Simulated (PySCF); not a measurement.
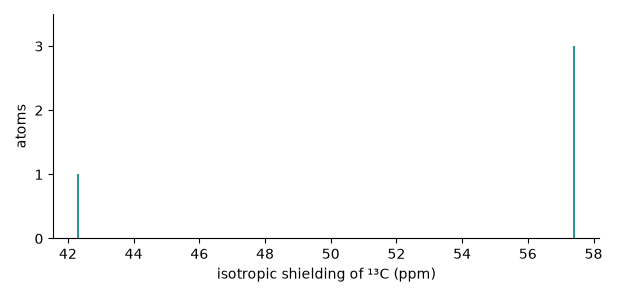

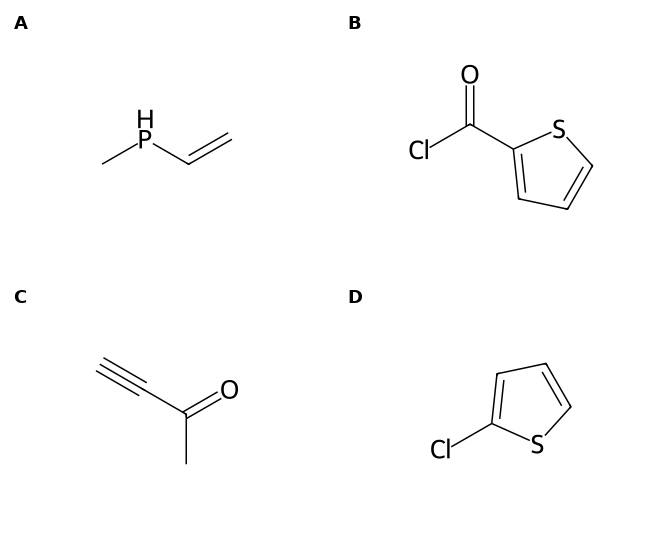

The sticks are computed shieldings of one of the molecules, for one fixed geometry (PBE0-D3(BJ)/def2-SVP) with near-equal lines merged to their mean. Low shielding means a high chemical shift. Method: GIAO PBE0/6-311+G(2d,p) NMR shielding, non-relativistic, gas phase (PySCF 2.14.0).

### Match the spectrum to a structure.

D, `Clc1cccs1`. Its 4 C atoms give lines at 42.3, 57.4 (3 atoms) ppm.

Timing: 4 timed runs behind this (PBE0/6-311+G(2d,p) NMR shielding; inputs of 9 to 11 atoms) took 12 to 34 s of wall time each, on one thread of Arm Neoverse V1 or Intel Xeon Platinum 8259CL. The hosts were shared with other jobs.
